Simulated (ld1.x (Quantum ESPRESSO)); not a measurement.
**Gold: generating and testing a TM potential**

Task: generate the file, and judge it by its errors in other configurations, its logarithmic derivatives, its ghosts and its cutoff.

The numbers are computed with ld1.x (Quantum ESPRESSO) 7.5 (PBE, scalar-relativistic, spin-unpolarised reference atom).

## Step 1: Starting point

Typed settings, in words:

```
element                 : gold (Au, Z = 79)
type                    : norm-conserving Troullier–Martins (Kleinman–Bylander form)
frozen core             : [Xe] 4f14
valence charge          : 11
reference configuration : 5d10 6s1 6p0
partial waves           : 6s (bound): rc 2.20 bohr; 6p (bound, empty): rc 3.20 bohr; 5d (bound): rc 1.45 bohr
local potential         : all-electron potential smoothed inside 1.30 bohr (lloc = -1)
core correction         : a·sin(br)/r model core, default radius (core density twice the valence density)
```

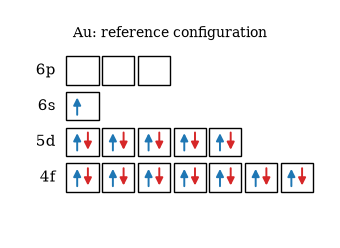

The outer shells as boxes. The arrows follow Hund's rule for the drawing; the calculation itself is spin-unpolarised.

## Step 2: Generation

Au.in reads:

```
 &input
   title='Au', zed=79., rel=1, dft='PBE', iswitch=3,
   config='[Xe] 4f14 5d10 6s1 6p0',
   nld=3, rlderiv=3.50, eminld=-3.0, emaxld=5.0, deld=0.02
 /
 &inputp
   pseudotype=2, tm=.true., lloc=-1, rcloc=1.30,
   nlcc=.true.,
   file_pseudopw='Au.UPF', file_wfcaegen='ae.wfc', file_wfcncgen='nc.wfc', file_beta='beta', file_chi='chi'
 /
3
6S  1  0   1.00   0.00  2.20  2.20  0.0
6P  2  1   0.00   0.00  3.20  3.20  0.0
5D  3  2  10.00   0.00  1.45  1.45  0.0
 &test
   configts(1)='5d10 6s1 6p0'
 /
```

On the command line:

```
$ ld1.x < Au.in > Au.out
```

The output, Au.out (without the banner and most projector matrices):

```text
     Program LD1 v.7.5
     --------------------------- All-electron run ----------------------------

     Au
     scalar relativistic calculation

     atomic number is 79.00
     dft =PBE   lsd =0 sic =0 latt =0  beta=0.20 tr2=1.0E-14
     Exchange-correlation= PBE
                           (   1   4   3   4   0   0   0)
     mesh =1279 r(mesh) = 100.03820 a.u. xmin = -7.00 dx = 0.01250
     1 Ry =  13.60569312 eV, c = 137.03599908

     n l     nl                  e(Ry)          e(Ha)          e(eV)
     1 0     1S 1( 2.00)     -5937.8510     -2968.9255    -80788.5789
     2 0     2S 1( 2.00)     -1047.6448      -523.8224    -14253.9334
     2 1     2P 1( 6.00)      -905.5357      -452.7678    -12320.4405
     3 0     3S 1( 2.00)      -247.2699      -123.6349     -3364.2783
     3 1     3P 1( 6.00)      -206.0597      -103.0298     -2803.5848
     4 0     4S 1( 2.00)       -53.6700       -26.8350      -730.2170
     4 1     4P 1( 6.00)       -40.1602       -20.0801      -546.4072
     3 2     3D 1(10.00)      -162.0868       -81.0434     -2205.3027
     5 0     5S 1( 2.00)        -7.9649        -3.9825      -108.3683
     5 1     5P 1( 6.00)        -4.3939        -2.1969       -59.7817
     4 2     4D 1(10.00)       -23.9531       -11.9765      -325.8979
     4 3     4F 1(14.00)        -5.9624        -2.9812       -81.1221
     5 2     5D 1(10.00)        -0.5054        -0.2527        -6.8769
     6 0     6S 1( 1.00)        -0.4235        -0.2117        -5.7619
     6 1     6P 1( 0.00)        -0.0566        -0.0283        -0.7702

     final scf error:  3.7E-15 reached in  36 iterations

     Etot =  -38023.750736 Ry,  -19011.875368 Ha, -517339.483893 eV

     Ekin =   42555.914499 Ry,   21277.957249 Ha,  579002.713236 eV
     Encl =  -94627.523971 Ry,  -47313.761986 Ha,-1287473.052139 eV
     Eh   =   14772.435361 Ry,    7386.217681 Ha,  200989.222207 eV
     Exc  =    -724.576625 Ry,    -362.288312 Ha,   -9858.367198 eV

     normalization and overlap integrals

     s(1S/1S) =  1.000000  <r> =   0.0169  <r2> =    0.0004  r(max) =   0.0104
     s(2S/2S) =  1.000000  <r> =   0.0711  <r2> =    0.0060  r(max) =   0.0604
     s(2P/2P) =  1.000000  <r> =   0.0642  <r2> =    0.0050  r(max) =   0.0501
     s(3S/3S) =  1.000000  <r> =   0.1838  <r2> =    0.0386  r(max) =   0.1704
     s(3P/3P) =  1.000000  <r> =   0.1851  <r2> =    0.0397  r(max) =   0.1683
     s(4S/4S) =  1.000000  <r> =   0.4070  <r2> =    0.1869  r(max) =   0.3841
     s(4P/4P) =  1.000000  <r> =   0.4335  <r2> =    0.2136  r(max) =   0.4038
     s(3D/3D) =  1.000000  <r> =   0.1677  <r2> =    0.0329  r(max) =   0.1378
     s(5S/5S) =  1.000000  <r> =   0.9270  <r2> =    0.9644  r(max) =   0.8441
     s(5P/5P) =  1.000000  <r> =   1.0731  <r2> =    1.3040  r(max) =   0.9565
     s(4D/4D) =  1.000000  <r> =   0.4584  <r2> =    0.2428  r(max) =   0.4088
     s(4F/4F) =  1.000000  <r> =   0.4987  <r2> =    0.3015  r(max) =   0.3746
     s(5D/5D) =  1.000000  <r> =   1.6193  <r2> =    3.1846  r(max) =   1.2129
     s(6S/6S) =  1.000000  <r> =   2.8675  <r2> =    9.5123  r(max) =   2.3234
     s(6P/6P) =  1.000000  <r> =   5.0740  <r2> =   31.4105  r(max) =   3.6439

     ------------------------ End of All-electron run ------------------------

     --------------------- Generating NC pseudopotential ---------------------

      Generating local potential from pseudized AE potential:
      Matching radius rcloc =   1.3000

      Local pseudo, rcloc= 1.291 Estimated cut-off energy=    15.29 Ry

      Computing core charge for nlcc:

       r > 1.02 : true rho core
       r < 1.02 : rho core = a sin(br)/r    a=  21.10  b=   2.44

      Integrated core pseudo-charge :  13.52

      Wfc   6S  rcut= 2.183  Using Troullier-Martins method

      Wfc   6P  rcut= 3.176  Using Troullier-Martins method

      Wfc   5D  rcut= 1.463  Using Troullier-Martins method

     ------------------- End of pseudopotential generation -------------------

     [... the all-electron block is printed once more ...]


     Computing logarithmic derivative in   3.48798
     Computing logarithmic derivative in   3.48798
     Computing the partial wave expansion
     R is outside the sphere for l=    0 j= 0.00
     R is outside the sphere for l=    1 j= 0.00
     R is outside the sphere for l=    2 j= 0.00

     ---------------------- Testing the pseudopotential ----------------------

     Au
     scalar relativistic calculation

     atomic number is 79.00   valence charge is 11.00
     dft =PBE   lsd =0 sic =0 latt =0  beta=0.20 tr2=1.0E-14
     mesh =1279 r(mesh) = 100.03820 xmin = -7.00 dx = 0.01250

     n l     nl             e AE (Ry)        e PS (Ry)    De AE-PS (Ry)
     3 2     5D   1(10.00)       -0.50544       -0.50544        0.00000
     1 0     6S   1( 1.00)       -0.42349       -0.42350        0.00000
     2 1     6P   1( 0.00)       -0.05661       -0.05661       -0.00000

     eps = 1.8E-16  iter =  6

     Etot =  -38023.750736 Ry,  -19011.875368 Ha, -517339.483893 eV
     Etotps =   -92.455541 Ry,     -46.227771 Ha,   -1257.921720 eV

     Ekin =      49.270983 Ry,      24.635492 Ha,     670.365880 eV
     Encl =    -174.433234 Ry,     -87.216617 Ha,   -2373.285057 eV
     Ehrt =      64.105763 Ry,      32.052882 Ha,     872.203340 eV
     Ecxc =     -39.712319 Ry,     -19.856160 Ha,    -540.313630 eV
     (Ecc =     -24.650349 Ry,     -12.325175 Ha,    -335.385084 eV)
     Epseu=       8.313266 Ry,       4.156633 Ha,     113.107747 eV

     ---------------------- End of pseudopotential test ----------------------
```

Wall time 2 s (1 thread of Neoverse-V1, shared host). (Generation and the later configuration tests together.)

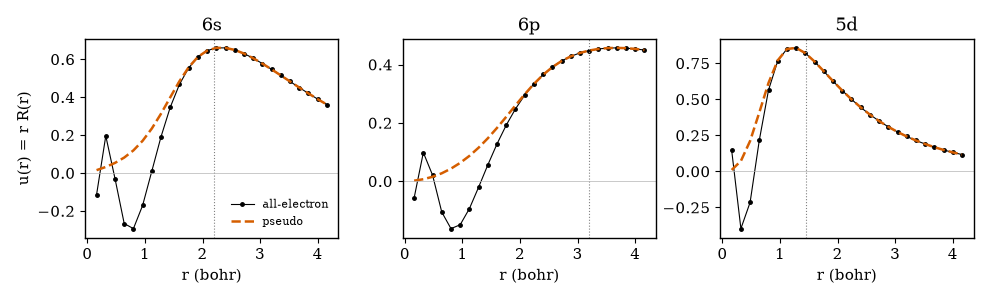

Bound waves of the atom and their pseudo partners (6s, 6p, 5d), with the matching radii dotted. The curves join 26 sampled radii, too few to resolve the innermost nodes.

## Step 3: Testing the new file in other configurations

Au.test.in reads:

```
 &input
   title='Au', zed=79., rel=1, dft='PBE', iswitch=2,
   config='[Xe] 4f14 5d10 6s1 6p0'
 /
 &test
   file_pseudo='Au.UPF', nconf=8,
   configts(1)='5d10 6s1 6p0',
   configts(2)='5d10 6s0 6p0',
   configts(3)='5d9 6s0 6p0',
   configts(4)='5d8 6s0 6p0',
   configts(5)='5d10 6s0.5 6p0',
   configts(6)='5d9 6s1 6p1',
   configts(7)='5d9 6s2 6p0',
   configts(8)='5d9 6s1 6p0'
 /
```

On the command line:

```
$ ld1.x < Au.test.in > Au.test.out
```

Au.test.out, the pseudopotential blocks, each with the warnings that came before it:

```text
     ---------------------- Testing the pseudopotential ----------------------

     Au
     scalar relativistic calculation

     atomic number is 79.00   valence charge is 11.00
     dft =PBE   lsd =0 sic =0 latt =0  beta=0.20 tr2=1.0E-14
     mesh =1279 r(mesh) = 100.03820 xmin = -7.00 dx = 0.01250

     n l     nl             e AE (Ry)        e PS (Ry)    De AE-PS (Ry)
     3 2     5D   1(10.00)       -0.50544       -0.50544        0.00000
     1 0     6S   1( 1.00)       -0.42349       -0.42350        0.00000
     2 1     6P   1( 0.00)       -0.05661       -0.05661        0.00000

     eps = 3.3E-15  iter =  6

     Etot =  -38023.750736 Ry,  -19011.875368 Ha, -517339.483893 eV
     Etotps =   -92.455541 Ry,     -46.227771 Ha,   -1257.921721 eV

     Ekin =      49.270983 Ry,      24.635491 Ha,     670.365874 eV
     Encl =    -174.433234 Ry,     -87.216617 Ha,   -2373.285049 eV
     Ehrt =      64.105763 Ry,      32.052881 Ha,     872.203336 eV
     Ecxc =     -39.712319 Ry,     -19.856160 Ha,    -540.313629 eV
     (Ecc =     -24.650349 Ry,     -12.325175 Ha,    -335.385084 eV)
     Epseu=       8.313266 Ry,       4.156633 Ha,     113.107746 eV

     ---------------------- End of pseudopotential test ----------------------

     ---------------------- Testing the pseudopotential ----------------------

     Au
     [...]
     n l     nl             e AE (Ry)        e PS (Ry)    De AE-PS (Ry)
     3 2     5D   1(10.00)       -1.12658       -1.12546       -0.00113
     1 0     6S   1( 0.00)       -0.97100       -0.97338        0.00238
     2 1     6P   1( 0.00)       -0.49333       -0.49523        0.00190

     eps = 1.5E-16  iter =  7

     Etot =  -38023.059216 Ry,  -19011.529608 Ha, -517330.075284 eV
     Etotps =   -91.762717 Ry,     -45.881359 Ha,   -1248.495372 eV
     dEtot_ae =       0.691520 Ry
     dEtot_ps =       0.692824 Ry,   Delta E=      -0.001304 Ry

     [...]
     ---------------------- End of pseudopotential test ----------------------

     Warning: n=2, l=1 expected 0 nodes, found 1
     ---------------------- Testing the pseudopotential ----------------------

     Au
     [...]
     n l     nl             e AE (Ry)        e PS (Ry)    De AE-PS (Ry)
     3 2     5D   1( 9.00)       -2.00902       -2.01243        0.00341
     1 0     6S   1( 0.00)       -1.67262       -1.67580        0.00318
     2 1     6P   1( 0.00)       -1.07406       -1.07406        0.00000

     eps = 4.2E-16  iter = 10

     Etot =  -38021.500442 Ry,  -19010.750221 Ha, -517308.867094 eV
     Etotps =   -90.203069 Ry,     -45.101535 Ha,   -1227.275280 eV
     dEtot_ae =       2.250293 Ry
     dEtot_ps =       2.252472 Ry,   Delta E=      -0.002179 Ry

     [...]
     ---------------------- End of pseudopotential test ----------------------

     Warning: n=1, l=0 expected 0 nodes, found 1
     ---------------------- Testing the pseudopotential ----------------------

     Au
     [...]
     n l     nl             e AE (Ry)        e PS (Ry)    De AE-PS (Ry)
     3 2     5D   1( 8.00)       -2.98610       -3.00076        0.01466  !
     1 0     6S   1( 0.00)       -2.44533       -2.74264        0.29731  !
     2 1     6P   1( 0.00)       -1.73688       -1.73688        0.00000

     eps = 1.4E-15  iter =  7

     Etot =  -38019.010518 Ry,  -19009.505259 Ha, -517274.989951 eV
     Etotps =   -87.704176 Ry,     -43.852088 Ha,   -1193.276106 eV
     dEtot_ae =       4.740217 Ry
     dEtot_ps =       4.751365 Ry,   Delta E=      -0.011148 Ry

     [...]
     ---------------------- End of pseudopotential test ----------------------

     ---------------------- Testing the pseudopotential ----------------------

     Au
     [...]
     n l     nl             e AE (Ry)        e PS (Ry)    De AE-PS (Ry)
     3 2     5D   1(10.00)       -0.80563       -0.80496       -0.00067
     1 0     6S   1( 0.50)       -0.68907       -0.69003        0.00097
     2 1     6P   1( 0.00)       -0.26240       -0.26300        0.00060

     eps = 3.1E-15  iter =  8

     Etot =  -38023.473458 Ry,  -19011.736729 Ha, -517335.711335 eV
     Etotps =   -92.177933 Ry,     -46.088966 Ha,   -1254.144667 eV
     dEtot_ae =       0.277278 Ry
     dEtot_ps =       0.277608 Ry,   Delta E=      -0.000331 Ry

     [...]
     ---------------------- End of pseudopotential test ----------------------

     ---------------------- Testing the pseudopotential ----------------------

     Au
     [...]
     n l     nl             e AE (Ry)        e PS (Ry)    De AE-PS (Ry)
     3 2     5D   1( 9.00)       -0.80785       -0.81261        0.00476
     1 0     6S   1( 1.00)       -0.59863       -0.59716       -0.00147
     2 1     6P   1( 1.00)       -0.15364       -0.15245       -0.00119

     eps = 1.2E-15  iter =  9

     Etot =  -38023.199732 Ry,  -19011.599866 Ha, -517331.987110 eV
     Etotps =   -91.902152 Ry,     -45.951076 Ha,   -1250.392478 eV
     dEtot_ae =       0.551003 Ry
     dEtot_ps =       0.553389 Ry,   Delta E=      -0.002386 Ry

     [...]
     ---------------------- End of pseudopotential test ----------------------

     ---------------------- Testing the pseudopotential ----------------------

     Au
     [...]
     n l     nl             e AE (Ry)        e PS (Ry)    De AE-PS (Ry)
     3 2     5D   1( 9.00)       -0.65775       -0.66184        0.00408
     1 0     6S   1( 2.00)       -0.48970       -0.48693       -0.00277
     2 1     6P   1( 0.00)       -0.08110       -0.07952       -0.00158

     eps = 1.9E-15  iter =  9

     Etot =  -38023.626286 Ry,  -19011.813143 Ha, -517337.790677 eV
     Etotps =   -92.328120 Ry,     -46.164060 Ha,   -1256.188072 eV
     dEtot_ae =       0.124449 Ry
     dEtot_ps =       0.127421 Ry,   Delta E=      -0.002972 Ry

     [...]
     ---------------------- End of pseudopotential test ----------------------

     ---------------------- Testing the pseudopotential ----------------------

     Au
     [...]
     n l     nl             e AE (Ry)        e PS (Ry)    De AE-PS (Ry)
     3 2     5D   1( 9.00)       -1.29887       -1.30140        0.00253
     1 0     6S   1( 1.00)       -1.05448       -1.05321       -0.00126
     2 1     6P   1( 0.00)       -0.54241       -0.62668        0.08427  !

     eps = 1.9E-15  iter =  7

     Etot =  -38022.859664 Ry,  -19011.429832 Ha, -517327.360245 eV
     Etotps =   -91.563425 Ry,     -45.781712 Ha,   -1245.783861 eV
     dEtot_ae =       0.891072 Ry
     dEtot_ps =       0.892116 Ry,   Delta E=      -0.001045 Ry

     [...]
     ---------------------- End of pseudopotential test ----------------------
```

Excitation and ionisation energies from 5d10 6s1 6p0, with the error of the potential. A star marks tests that logged a warning.

| valence configuration | charge | ΔE all-electron (eV) | error AE − PS (meV) |
| --- | --- | --- | --- |
| 5d10 6s0 6p0 | +1 | 9.409 | -18 |
| 5d9 6s0 6p0 * | +2 | 30.617 | -30 |
| 5d8 6s0 6p0 * | +3 | 64.494 | -152 |
| 5d10 6s0.5 6p0 | +0.5 | 3.773 | -4.5 |
| 5d9 6s1 6p1 | 0 | 7.497 | -32 |
| 5d9 6s2 6p0 | 0 | 1.693 | -40 |
| 5d9 6s1 6p0 | +1 | 12.124 | -14 |

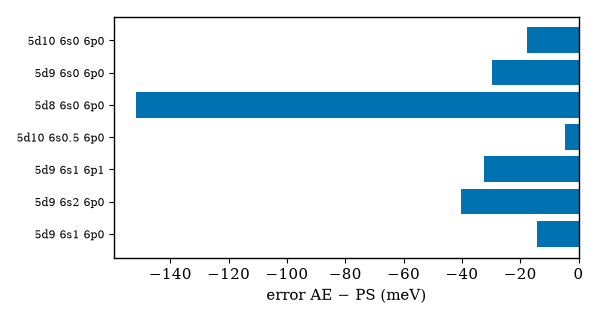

Error of the potential in each test configuration.

## Step 4: Logarithmic derivatives

Taken from the files of the generation run. The phase is arctan(r·u′/u) with u = r·R, unwrapped, with energies in Ry. A pole is an energy at which the radial function vanishes at the test radius. The pseudo phase is shifted by a multiple of π to meet the all-electron one at the reference energy. Levels narrower than the energy grid can be missing from the poles. The last column is the largest difference on the grid between −1 and +1 Ry.

| channel | radius (bohr) | reference (Ry) | poles AE | poles PS | window around the reference with phases within 0.05 rad (Ry) | largest difference near zero (rad) |
| --- | --- | --- | --- | --- | --- | --- |
| s | 3.49 | -0.42 | 0.10, 4.48 | 0.09, 2.48 | below 1.1 | 0.022 |
| p | 3.49 | -0.06 | 1.09 | 1.04, 4.12 | below 1.8 | 0.008 |
| d | 3.49 | -0.51 | -0.43, 2.81 | -0.43, 2.80 | below 4.7 | 0.004 |

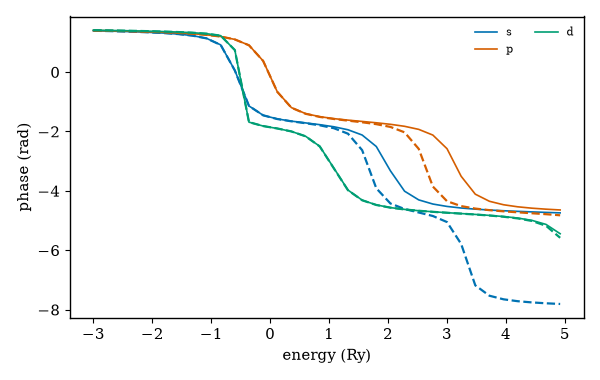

All-electron (solid) and pseudo (dashed) phases against energy.

## Step 5: Plane-wave convergence, by spherical Bessel functions

A separate test, outside the generator: the pseudo-atom's Hamiltonian at the reference potential is diagonalised in spherical Bessel functions j_l(qr) that vanish at 20 bohr, with q² up to the cutoff.

All-electron valence levels (Ry): 6s -0.4235, 6p -0.0566, 5d -0.5054. The lowest levels of each channel (Ry) by cutoff; the last column sums, over occupied levels, occupation times the distance from the level at 400 Ry. A positive value at high cutoff is not a bound level.

```csv
cutoff (Ry),s #1,s #2,p #1,p #2,d #1,f #1,Σ f·Δε (mRy)
8,-4.6598,-0.4181,-0.0564,0.0581,0.0506,0.1148,5565.6
15,-10.6893,-0.4202,-1.9570,-0.0565,-0.1781,0.1148,3277.1
30,-15.4468,-0.4234,-5.5709,-0.0565,-0.4810,0.1148,245.0
45,-16.3460,-0.4235,-6.6322,-0.0565,-0.5049,0.1148,5.8
70,-16.5739,-0.4235,-6.9394,-0.0565,-0.5053,0.1148,1.5
80,-16.5834,-0.4235,-6.9620,-0.0565,-0.5054,0.1148,0.5
100,-16.5894,-0.4235,-6.9723,-0.0565,-0.5054,0.1148,0.0
400,-16.5903,-0.4235,-6.9738,-0.0565,-0.5054,0.1148,0.0
```

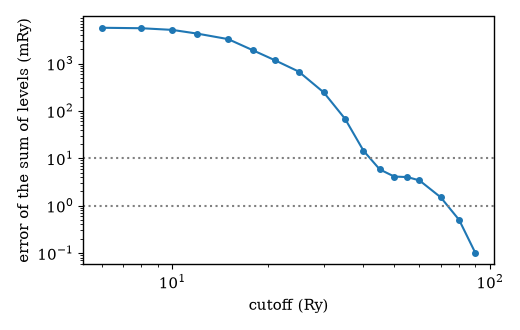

Occupation-weighted error of the valence levels against the cutoff; the dotted lines mark 10 and 1 mRy.

The sum stays within 10 mRy from 45 Ry and within 1 mRy from 80 Ry. The sum leaves out empty levels, which can need more. Ghost test: ghost states, bound below the all-electron valence or empty levels of the same l: s at -225.7 eV, p at -94.9 eV.

## Step 6: Summary of results

```
                                                quantity                                                      value
               cutoffs for 10 and 1 mRy, occupied levels                                            45 Ry and 80 Ry
                                            bound ghosts                            s at -225.72 eV, p at -94.88 eV
                            largest test error (AE − PS)  -152 meV, for 5d8 6s0 6p0 (one of 2 tests with a warning)
largest phase difference near zero energy, channels read                                                  0.022 rad
```

In words: It has a bound ghost (s, p), a state that the atom doesn't have, and that rules the file out. By total energies transferability is fair for so large an energy: the largest error is 152 meV on 64.5 eV, for 5d8 6s0 6p0. That test lies far up in energy; among those under 40 eV, nearer to bonding, the largest error is 40 meV. It counts as of middling hardness, with 45 Ry needed at the looser tolerance. The slowest occupied level is 5d: taken alone it needs 45 Ry to come within 1 mRy, against 21 Ry for 6s. Near zero energy the phases of the channels with partial waves agree within 0.022 rad. These are tests on the free atom; a crystal test is still owed.
